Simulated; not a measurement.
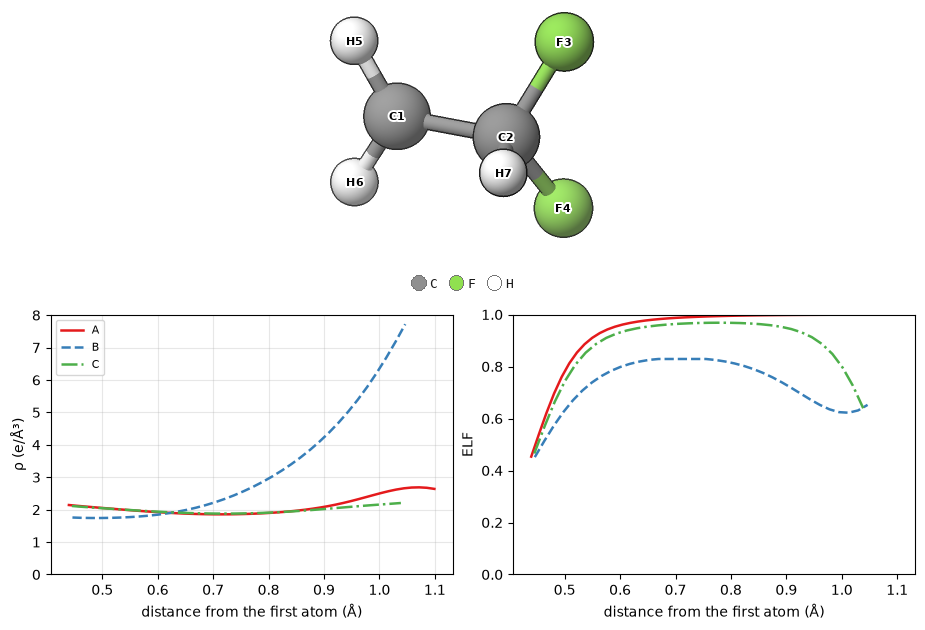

The picture shows: C2H3F2 (SMILES [CH2]C(F)F) (doublet). Electron density and ELF along straight lines between neighbouring atoms. The curves leave out the atomic cores. The structure is drawn too.

Geometry: PBE-D3(BJ)/def2-SVP.

Computed with isolated molecule in a Gaussian basis; Kohn-Sham density functional theory, functional PBE0.

| atom | x (Å) | y (Å) | z (Å) |
| --- | --- | --- | --- |
| C | -2.6072 | 1.3830 | -1.3152 |
| C | -2.1504 | 0.1283 | -0.6680 |
| F | -3.1791 | -0.7773 | -0.5843 |
| F | -1.6839 | 0.3774 | 0.5985 |
| H | -3.3442 | 1.3337 | -2.1292 |
| H | -2.0863 | 2.3256 | -1.0956 |
| H | -1.3189 | -0.3743 | -1.2295 |

Which curve belongs to which contact (C–C, C–F and C–H)? The first atom named is at distance zero.

Answer. Curve A: C–H (1.10 Å): ρ is about 2 e/Å³ halfway; the ELF climbs to about 1 towards the hydrogen, as it does in any bond to H (an ordinary covalent bond to hydrogen). Curve B: C–F (1.37 Å): the density is about 2.1 e/Å³ at the midpoint, with its minimum of 1.7 e/Å³ about 0.5 Å from C; the ELF peaks at about 0.85 between the atoms; a polar covalent bond. Curve C: C–C (1.48 Å): ρ is about 1.9 e/Å³ halfway; the ELF peaks at about 0.95 between the atoms (localised, covalent bonding).

Timing: the run behind this (7 atoms in its input) needed 13 s on one thread of Intel Xeon at 2.5 GHz (Skylake/Cascade Lake). Launch command: `dft run input.yaml --threads 1 --pin off --max-ram 2610MiB --events-out events.jsonl --progress --plain --runs-dir runs`. The host was shared, so the time is rough. The program was a development build.
